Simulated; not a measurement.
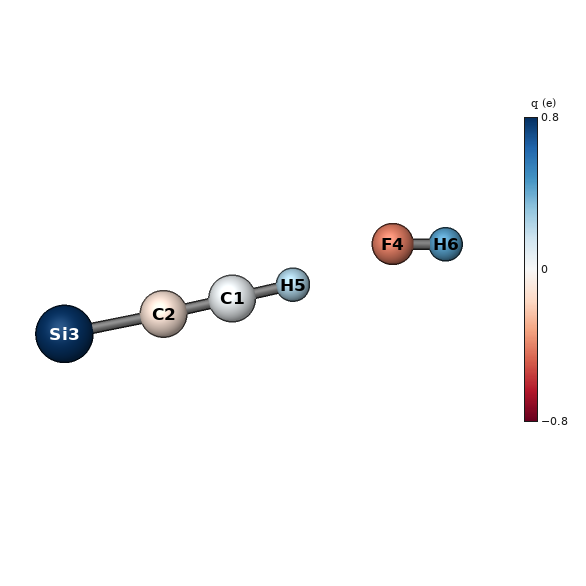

Atoms are coloured by their Mulliken charges. State: charge +1, singlet. Computed geometry: PBE0-D4/def2-TZVP optimisation. No frequency run is at hand to confirm it as a minimum. Method: RKS PBE0-D4/def2-TZVP.

Question: Which atom carries the highest charge (most positive or least negative)?

Answer: Si3 (0.79 e).

Question: And the lowest?

Answer: F4 (−0.41 e).

List the Mulliken charges.

| atom | value (e) |
| --- | --- |
| C1 | 0.04 |
| C2 | −0.11 |
| Si3 | 0.79 |
| F4 | −0.41 |
| H5 | 0.25 |
| H6 | 0.44 |

Mulliken values depend strongly on the basis set and can even reverse the polarity of a bond.

The PBE0-D4/def2-TZVP run behind this (6 atoms in its input) took 17 s on 2 threads of Arm Neoverse V2. The host was shared, so the time is rough. The program was a development build.
